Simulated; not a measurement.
**C4H3CoN2O3 (Co(NO)(CO)2(CNMe)): density, localisation and related maps**

Input

```
crystal:
  periodic: [false, false, false]
  atoms:
    - {symbol: Co, position_ang: [0.654084, 1.202212, 0.647836]}
    - {symbol: N, position_ang: [0.663863, 1.263546, 2.288216]}
    - {symbol: O, position_ang: [0.685576, 1.336612, 3.444767]}
    - {symbol: C, position_ang: [2.252725, 1.174433, -0.137708]}
    - {symbol: O, position_ang: [3.296995, 1.166799, -0.622315]}
    - {symbol: C, position_ang: [-0.191447, 2.541073, -0.168103]}
    - {symbol: O, position_ang: [-0.734736, 3.423513, -0.669631]}
    - {symbol: C, position_ang: [-0.162430, -0.283488, -0.051476]}
    - {symbol: N, position_ang: [-0.689721, -1.248612, -0.472255]}
    - {symbol: C, position_ang: [-1.316211, -2.408056, -0.964054]}
    - {symbol: H, position_ang: [-0.744614, -3.303863, -0.674960]}
    - {symbol: H, position_ang: [-1.378026, -2.370246, -2.062730]}
    - {symbol: H, position_ang: [-2.336037, -2.493933, -0.557588]}
basis:
  gaussian: {orbitals: def2-TZVP, initial_orbitals: start.molden}
hamiltonian: {xc: pbe0, dispersion: d4}
scf: {omitted_lower_state_checks: [starts]}
output: {orbitals: {seedname: orbitals}}
```

Command:

```sh
dft run in.yaml --threads 4 --pin off --events-out ev --progress --plain --max-ram 4787MiB
```

Geometry: r2SCAN-D4/def2-SVP.

These are results of RKS PBE0-D4/def2-TZVP, not measurements.

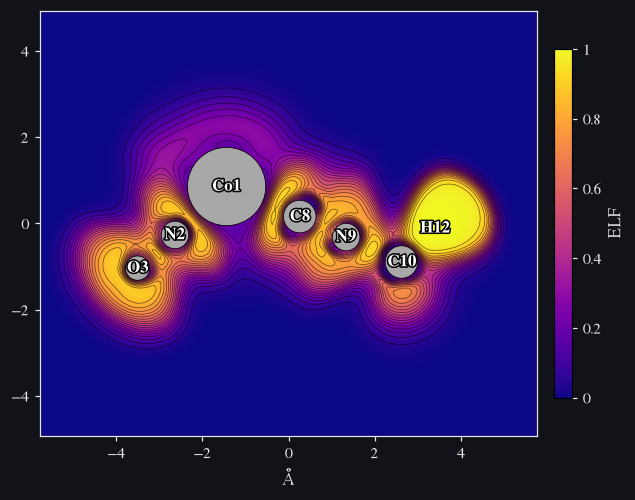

Figure 1. Electron localisation function on the plane of atoms N2, Co1 and C8. Grey discs cover the atomic cores.

Read the bonding off the picture.

Atoms in the plane: Co, N, O, C and H.
N–O (1.16 Å): the ELF peaks at about 0.85 between the atoms: a multiple bond.
C–N (1.18 Å): the ELF peaks at about 0.85 between the atoms (a short, multiple covalent bond).
Co–N (1.64 Å): the ELF peaks at about 0.85 in the valence shell of N, 0.5 Å from its nucleus, and is about 0.20 at the midpoint.
C–H (1.10 Å): the ELF climbs to about 1 towards the hydrogen, as it does in any bond to H: an ordinary covalent bond to hydrogen.
C–Co (1.83 Å): the ELF peaks at about 0.90 in the valence shell of C, 0.6 Å from its nucleus, and is about 0.25 at the midpoint.
The ELF also peaks beside O3, away from the bonds: lone-pair regions.

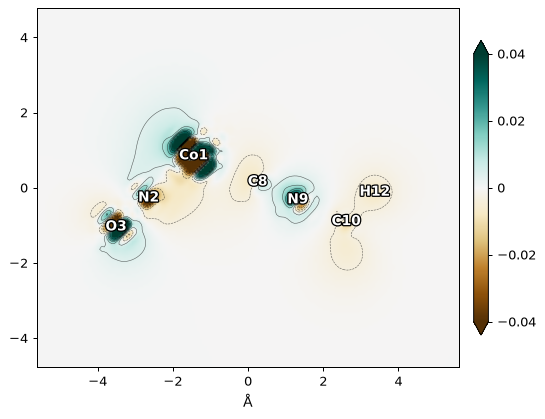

Figure 2. One frontier orbital on the plane of atoms N2, Co1 and C8 (values in Å⁻³ᐟ²; the overall sign is arbitrary).

Which orbital is it: HOMO or LUMO?

The HOMO, at −6.58 eV. Its weight (Hirshfeld) is mainly on Co1 (about 45 %), O3 (about 15 %), N2 (about 15 %), C6 (about 5 %) and C4 (about 5 %).

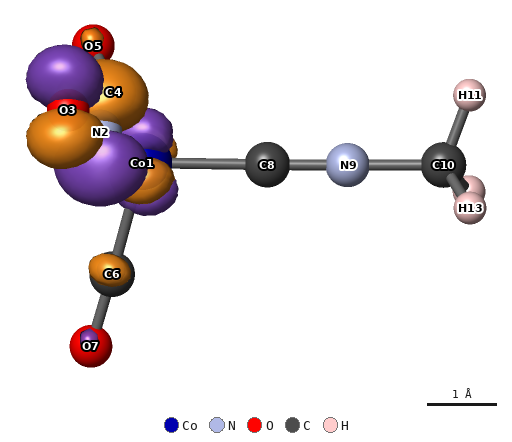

Figure 3. One frontier orbital at ±0.2 Å⁻³ᐟ² (orange and purple are the two phases), seen from one side.

Which orbital is it: HOMO or LUMO?

The LUMO, at −1.51 eV. Its weight (Hirshfeld) is mainly on N2 (about 40 %), Co1 (about 25 %) and O3 (about 25 %).

The PBE0-D4/def2-TZVP single point behind this (13 atoms in its input) took 12 s of wall time on 4 threads of Arm Neoverse V1. The host was shared, and the program was a development build.
